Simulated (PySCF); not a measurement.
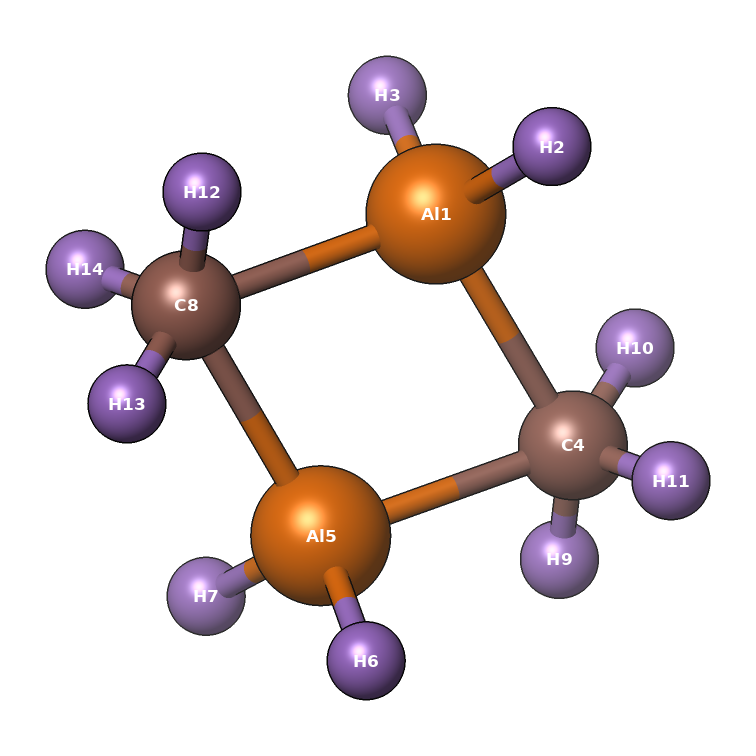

The computed structure is the end point of a PBE0-D3(BJ)/def2-SVP optimisation. No frequency run is at hand to confirm it as a minimum. Method: delta-SCF UKS SCAN, pcX-2 on the ionised atom (unc-x2c-TZVPall on a metal), pcseg-1 elsewhere, spin-free X2C (PySCF 2.14.0).

Give the core-electron binding energies (to vacuum; p and d levels without spin–orbit splitting) of Al1 1s, Al1 2p, C4 1s.

```
atom  level  binding energy (eV)
 Al1     1s               1566.5
 Al1     2p                 80.3
  C4     1s                290.7
```

Timing: the PySCF run behind this (14 atoms in its input) needed 17 s (wall time) on one thread of Arm Neoverse V1, with a peak memory of 0.46 GiB. The host was shared, so the time is rough.
